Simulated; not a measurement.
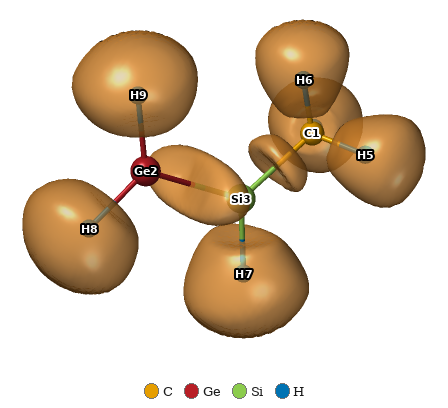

*CH$_{6}$GeSi (charge +1, doublet). Isosurface of the electron localisation function at 0.8 (orange), seen at a tilt. Only the valence region is drawn (cores and ρ < 0.01 e/Å³ removed).*

Geometry: B3LYP-D3(BJ)/def2-SVP.

All numbers below come from isolated molecule in a Gaussian basis; Kohn-Sham density functional theory, functional PBE0.

```xyz
9

C    -2.6017   -1.1817    0.7213
Ge   -0.8942   -0.5708   -2.4528
Si   -2.3330   -1.6652   -1.0411
H    -2.3588   -2.0398    1.3734
H    -3.6704   -0.9468    0.8737
H    -1.9921   -0.3155    1.0156
H    -3.0654   -2.8155   -1.6172
H    -0.7326   -1.0390   -3.8976
H    -0.0897    0.6304   -1.9587
```

Q: Where are the electrons localised?

A: At this value the surface marks out one region between bonded C–Si atoms (shared pairs), one region between bonded Ge–Si atoms (shared pairs) and six regions around hydrogen nuclei.

Values along some short contacts:
C–Si (1.85 Å): the ELF peaks at about 0.95 between the atoms (a covalent bond). Si–Ge (2.29 Å): the ELF peaks at about 0.90 between the atoms (a covalent bond).

Run time: the run behind this (9 atoms in its input) needed 4.8 s (wall time) on 2 threads of Intel Xeon 6975P-C (Granite Rapids). Launch command: `dft run input.yaml --threads 2 --pin off --max-ram 4350MiB --events-out events.jsonl --progress --plain --runs-dir runs`. The host was shared, and the program was a development build.
